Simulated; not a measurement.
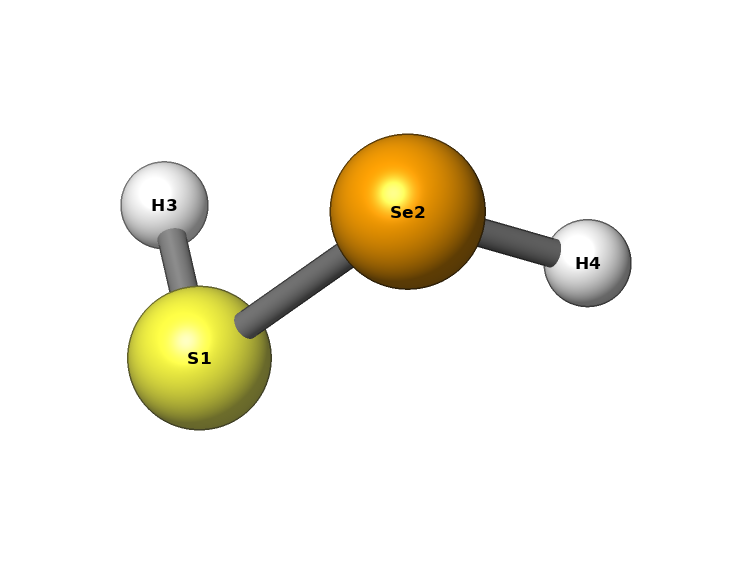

The atoms are numbered. Computed geometry: PBE0-D4/def2-TZVP optimisation. No frequency run is at hand to confirm it as a minimum.

> Describe the coordination of atom 2.

Se2 has 2 neighbours (S1 at 2.19, H4 at 1.47 Å); the arrangement is bent.

> Describe the coordination of atom 1.

S1 has 2 neighbours (Se2 at 2.19, H3 at 1.35 Å); the arrangement is bent.

The PBE0-D4/def2-TZVP relaxation behind this (4 atoms in its input) took 7.5 s of wall time on 2 threads of Intel Xeon 6975P-C. The host was shared with other jobs. The program was a development build.
